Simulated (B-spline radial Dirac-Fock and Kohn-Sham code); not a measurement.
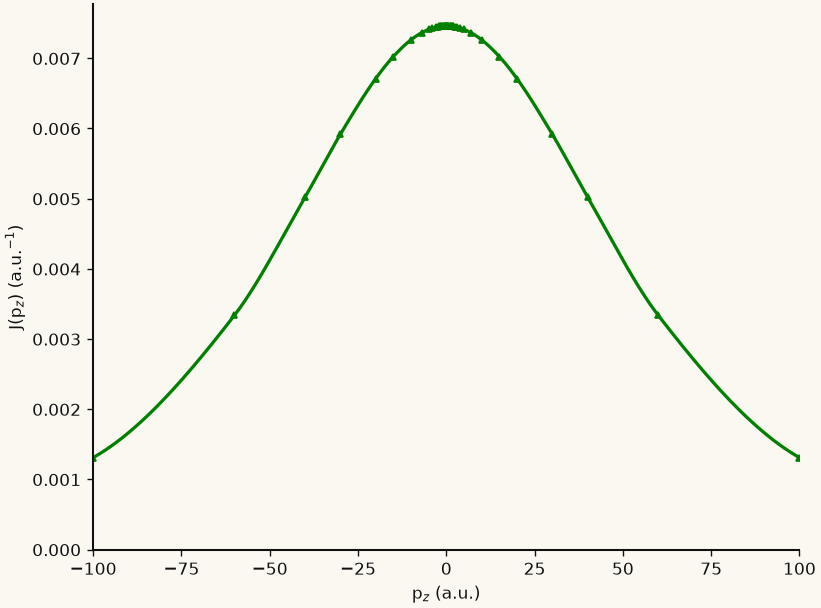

**Figure.** The total Compton profile J(pz). The figure is for protactinium in charge state +90 (Pa⁹⁰⁺). Method: the impulse approximation on the Dirac–Fock momentum density (average of configuration) (computed with a radial B-spline solver).

J(0) = 0.00746 a.u.⁻¹; the profile falls to half at pz ≈ 55 a.u. and is 0.00745 at 2 a.u. and 0.00743 at 4 a.u. Its area over all pz is the number of electrons, 1.
